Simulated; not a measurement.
**C2H4AlCl (SMILES C=[CH][AlH][Cl]) at HF/STO-3G**

What is the electronic atomisation energy of C2H4AlCl at HF/STO-3G? 

Program for the calculation: unnamed code.

55 further runs of the same task are left out: 55 set aside as unsound or not needed. Runs told in other sessions of the task aren't counted.

## Step 1: The structure to begin with

The species is C2H4AlCl (8 atoms), meant as a singlet with charge 0. SMILES: `C=[CH][AlH][Cl]`. The coordinates come from a PBE0-D4/def2-TZVP relaxation. This is one conformer, not always the lowest.

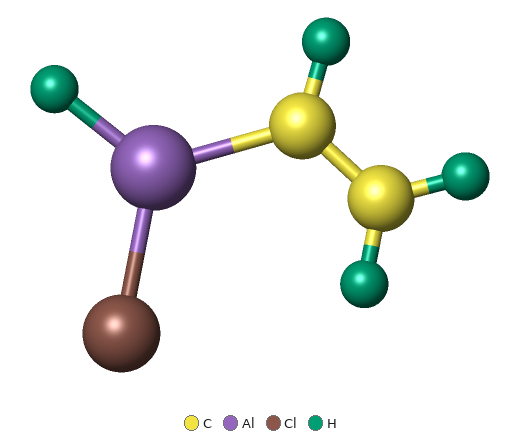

The structure, seen from a chosen angle (carbon yellow, aluminium purple, chlorine brown, hydrogen teal).

## Step 2: The energy at HF/STO-3G

The input, input.yaml:

```yaml
crystal:
  periodic: [false, false, false]
  atoms:
    - {symbol: C, position_ang: [-0.360500, 1.303800, -0.310600]}
    - {symbol: C, position_ang: [0.455600, 0.478900, 0.350300]}
    - {symbol: Al, position_ang: [0.279600, -1.437300, 0.212700]}
    - {symbol: Cl, position_ang: [-1.264200, -2.156100, -1.022900]}
    - {symbol: H, position_ang: [-1.156200, 0.930300, -0.951000]}
    - {symbol: H, position_ang: [-0.276800, 2.387000, -0.246600]}
    - {symbol: H, position_ang: [1.226800, 0.936000, 0.970800]}
    - {symbol: H, position_ang: [1.187800, -2.499800, 0.941600]}
basis:
  gaussian:
    orbitals: STO-3G
magnetization:
  spin_polarized: false
hamiltonian:
  xc: hf
accuracy: high
output: {orbitals: {seedname: orbitals}}
```

Command:

```bash
$ dft run input.yaml --threads 1 --pin off --max-ram 3480MiB --events-out events.jsonl --progress --plain --runs-dir runs
```

The log of the run:

```text
Warning: RAYON_NUM_THREADS=1 ignored (pool sized by the plan → 1); use --threads N
Functional definition: HF
  name "HF"
  exchange = exact_x
  correlation = 0
622 factors; integrals over basis functions are off by at most 3.3e-8 eV
mean field evaluation 1: about -20972.7214 eV, gradient 1.7e1 eV
mean field evaluation 2: about -20972.7828 eV, gradient 1.7e1 eV
mean field evaluation 4: about -20974.2059 eV, gradient 9.2e-1 eV
mean field evaluation 8: about -20974.2086 eV, gradient 2.4e-2 eV
mean field -20974.20859524 eV, -770.7879490460 hartree, gradient 9.4e-8 eV, S^2 0.000000; 0 other end points of the search recorded, 0 dependent functions left out
reference -20974.20859524 eV, -770.7879490460 hartree; 23, 23 occupied and 9, 9 virtual orbitals, 622 factors
Total energy: -20974.20859524 eV, -770.7879490460 hartree
```

It took 0.51 s on 1 thread of Arm Neoverse N1, shared host.

## Step 3: The Al atom

The input, job.yaml:

```yaml
crystal:
  periodic: [false, false, false]
  atoms:
    - {symbol: Al, position_ang: [0.000000, 0.000000, 0.000000]}
basis:
  gaussian:
    orbitals: STO-3G
magnetization:
  spin_polarized: true
  initial_magnetization: 1
hamiltonian:
  xc: hf
accuracy: high
```

Run the same way, it converges to -238.85836 Eh (log not shown).

## Step 4: The C atom, same level

The input, in.yaml:

```yaml
basis:
  gaussian:
    orbitals: STO-3G
crystal:
  periodic: [false, false, false]
  atoms:
    - {symbol: C, position_ang: [0.000000, 0.000000, 0.000000]}
hamiltonian:
  xc: hf
accuracy: high
magnetization:
  spin_polarized: true
  initial_magnetization: 2
```

Command:

```bash
$ dft run in.yaml --threads 1 --pin off --max-ram 3480MiB --events-out events.jsonl --progress --plain --runs-dir runs
```

The log of the run:

```text
Warning: RAYON_NUM_THREADS=1 ignored (pool sized by the plan → 1); use --threads N
Functional definition: HF
  name "HF"
  exchange = exact_x
  correlation = 0
15 factors; integrals over basis functions are off by at most 9.8e-10 eV
mean field evaluation 1: about -1012.2198 eV, gradient 0.0e0 eV
mean field evaluation 2: about -1012.2198 eV, gradient 0.0e0 eV
mean field -1012.21982732 eV, -37.1983925466 hartree, gradient 0.0e0 eV, S^2 2.000000; 2 other end points of the search recorded, 0 dependent functions left out
reference -1012.21982732 eV, -37.1983925466 hartree; 4, 2 occupied and 1, 3 virtual orbitals, 15 factors
Total energy: -1012.21982732 eV, -37.1983925466 hartree
```

Wall time 0.04 s (1 thread of Arm Neoverse N1, shared host).

## Step 5: The Cl atom, same level

The input, in.yaml:

```yaml
basis:
  gaussian:
    orbitals: STO-3G
crystal:
  periodic: [false, false, false]
  atoms:
    - {symbol: Cl, position_ang: [0.000000, 0.000000, 0.000000]}
magnetization:
  spin_polarized: true
  initial_magnetization: 1
hamiltonian:
  xc: hf
accuracy: high
```

Command:

```bash
$ dft run in.yaml --threads 1 --pin off --max-ram 3480MiB --events-out events.jsonl --progress --plain --runs-dir runs
```

The log of the run:

```text
Warning: RAYON_NUM_THREADS=1 ignored (pool sized by the plan → 1); use --threads N
Functional definition: HF
  name "HF"
  exchange = exact_x
  correlation = 0
42 factors; integrals over basis functions are off by at most 4.6e-9 eV
mean field evaluation 1: about -12368.7208 eV, gradient 7.8e-1 eV
mean field evaluation 2: about -12368.7224 eV, gradient 7.8e-1 eV
mean field evaluation 4: about -12368.7232 eV, gradient 3.4e-6 eV
mean field evaluation 8: about -12368.7232 eV, gradient 9.1e-2 eV
mean field evaluation 16: about -12368.7232 eV, gradient 7.6e-14 eV
mean field -12368.72316544 eV, -454.5421925083 hartree, gradient 1.9e-13 eV, S^2 0.750000; 3 other end points of the search recorded, 0 dependent functions left out
reference -12368.72316544 eV, -454.5421925083 hartree; 9, 8 occupied and 0, 1 virtual orbitals, 42 factors
Total energy: -12368.72316544 eV, -454.5421925083 hartree
```

It took 0.06 s on 1 thread of Arm Neoverse N1, shared host.

## Step 6: The H atom

The input, job.yaml:

```yaml
basis:
  gaussian: {orbitals: STO-3G}
crystal:
  periodic: [false, false, false]
  atoms:
    - {symbol: H, position_ang: [0.000000, 0.000000, 0.000000]}
total_charge: 0
magnetization: {spin_polarized: true, initial_magnetization: 1}
hamiltonian: {xc: hf}
accuracy: high
```

Run the same way, it converges to -0.46658 Eh (log not shown).

## Step 7: Summary of results

Level: HF/STO-3G.

| quantity | value |
| --- | --- |
| molecule: total energy | -770.78795 Eh |
| molecule: HOMO energy | -8.74 eV |
| molecule: LUMO energy | 6.71 eV |
| molecule: HOMO–LUMO gap | 15.45 eV |
| Al atom: total energy | -238.85836 Eh |
| Al atom: ⟨S²⟩ | 0.750 |
| C atom: total energy | -37.19839 Eh |
| C atom: ⟨S²⟩ | 2.000 |
| Cl atom: total energy | -454.54219 Eh |
| Cl atom: ⟨S²⟩ | 0.750 |
| H atom: total energy | -0.46658 Eh |
| H atom: ⟨S²⟩ | 0.750 |
| electronic atomisation energy | 30.593 eV |

In words: Taking the molecule apart into free atoms costs 30.59 eV (705 kcal/mol), before zero-point energy and without spin-orbit coupling. Hartree–Fock lacks the correlation of the bonding pairs, which as a rule makes this value much too low; in minimal bases other errors can mask that. In a minimal basis such a difference can be off by several eV, whatever the method.
